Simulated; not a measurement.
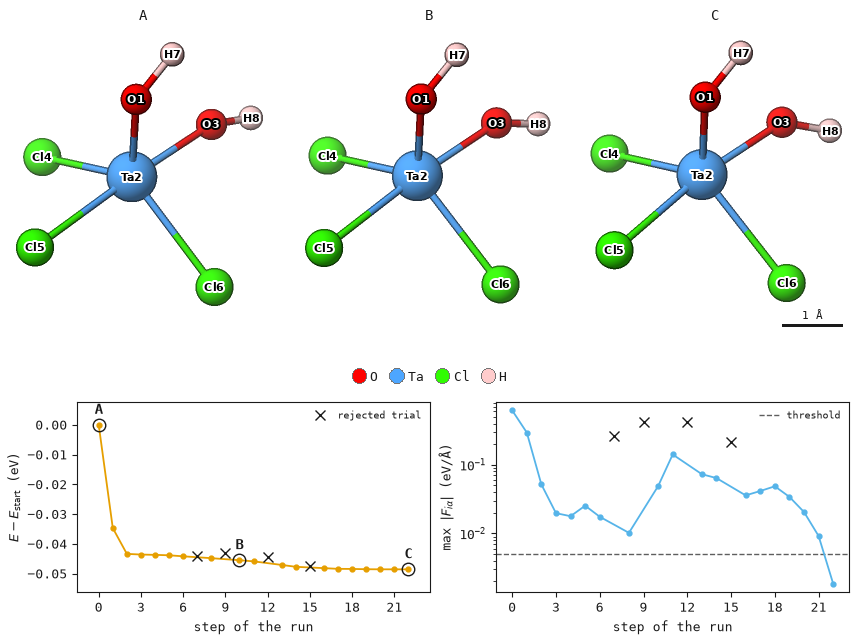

Frames of a relaxation of TaH2O2Cl3, marked on the history of the run. A ball-and-stick model, seen from a free direction.

The start comes from PBE-D4/def2-SVP.

These are results of an electronic-structure code, RKS PBE0-D4/def2-TZVP, not measurements.

Input
```yaml
crystal:
  periodic: [false, false, false]
  atoms:
    - {symbol: O, position_ang: [1.704034, -0.096436, -0.441954]}
    - {symbol: Ta, position_ang: [-0.155185, 0.258507, -0.310712]}
    - {symbol: O, position_ang: [-0.333177, -0.896356, 1.188735]}
    - {symbol: Cl, position_ang: [-1.611125, -1.096302, -1.526777]}
    - {symbol: Cl, position_ang: [-0.030675, 1.746708, -2.127762]}
    - {symbol: Cl, position_ang: [-0.881124, 2.027659, 1.033202]}
    - {symbol: H, position_ang: [2.164201, -0.700111, 0.172193]}
    - {symbol: H, position_ang: [-0.764750, -1.300769, 1.957174]}
basis:
  gaussian: {orbitals: def2-TZVP}
hamiltonian: {xc: pbe0, dispersion: d4}
relax: {f_tol: 0.005, max_steps: 150}
```

Command:
```bash
dft run in.yaml --threads 4 --pin off --events-out ev --progress --plain --max-ram 11315MiB
```

Q: What happens along the run?

A: After 18 accepted moves (22 points after the start) the energy has fallen by 0.049 eV. Largest force component: 0.62 eV/Å at the start, 0.0018 eV/Å at the end. The line search rejected the trial steps at points 7, 9, 12, 15 of the run, counted from 0. H8 moves most after the best rigid fit: 0.32 Å. Largest moves by element: H 0.32 Å, Cl 0.17 Å, O 0.09 Å, Ta 0.06 Å. Some distances before and after: Ta2–Cl4 2.331 → 2.294 Å, O1–Ta2 1.897 → 1.876 Å, Ta2–Cl5 2.352 → 2.333 Å, O1–H7 0.976 → 0.962 Å. Bond angles that change, for instance: Ta2–O3–H8 156.9° → 143.2°, O3–Ta2–Cl5 177.1° → 173.3°, O1–Ta2–Cl6 119.1° → 122.0°. From step 0 to 10: H8 moves most (0.12 Å), energy −0.045 eV. From step 10 to 22: H8 moves most (0.20 Å), energy −0.003 eV.

```tsv
step	E − E(0), eV	largest force component, eV/Å	note
0	0.0000	0.6213	
1	-0.0347	0.2956	
2	-0.0433	0.0517	
3	-0.0436	0.0197	
4	-0.0437	0.0178	
5	-0.0438	0.0254	
6	-0.0442	0.0175	
7	-0.0440	0.2668	rejected
8	-0.0448	0.0102	
9	-0.0430	0.4273	rejected
10	-0.0455	0.0489	
11	-0.0459	0.1416	
12	-0.0445	0.4206	rejected
13	-0.0471	0.0730	
14	-0.0477	0.0641	
15	-0.0474	0.2149	rejected
16	-0.0481	0.0359	
17	-0.0484	0.0415	
18	-0.0484	0.0487	
19	-0.0485	0.0341	
20	-0.0485	0.0205	
21	-0.0485	0.0092	
22	-0.0485	0.0018
```

Cost: a run of the PBE0-D4/def2-TZVP relaxation behind this (8 atoms in its input) took 1.9 min on 4 threads of Arm Neoverse V2. The host was shared, so the time is rough. The program was a development build.
